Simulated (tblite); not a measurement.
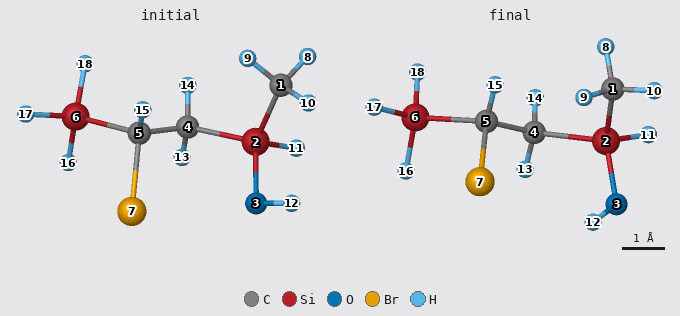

The structure of C₃H₁₁BrOSi₂ before (left) and after (right) a relaxation, at one scale.

Style: ball-and-stick. Shown at a tilt.

Computed with tblite 0.8.0, GFN2-xTB geometry optimisation, gas phase. 

### What changed between the two?

The largest move after the best rigid fit is that of H8, 1.15 Å. By element the largest moves are H 1.15 Å, Br 1.06 Å, O 0.70 Å, C 0.36 Å, Si 0.29 Å. Near-neighbour distances that change, for instance: Si2–O3 1.715 → 1.624 Å, Si2–C4 1.852 → 1.922 Å, C1–Si2 1.839 → 1.900 Å, O3–H12 1.003 → 0.956 Å. Bond angles that change, for instance: Si2–O3–H12 105.4° → 122.1°, C4–C5–Si6 107.6° → 114.5°, C1–Si2–H11 106.9° → 113.3°. Among other motions, groups turn about Si2–O3 by about 110°, C1–Si2 by about 40°, Si2–C4 by about 30°. Over 209 geometry steps the energy falls by 72.0 kJ/mol.

Time and hardware: the GFN2-xTB geometry optimisation behind this (18 atoms in its input) took 1.5 s of wall time on one thread of Arm Neoverse V2, with a peak memory of 0.18 GiB. The host was shared with other jobs, which can slow a run.
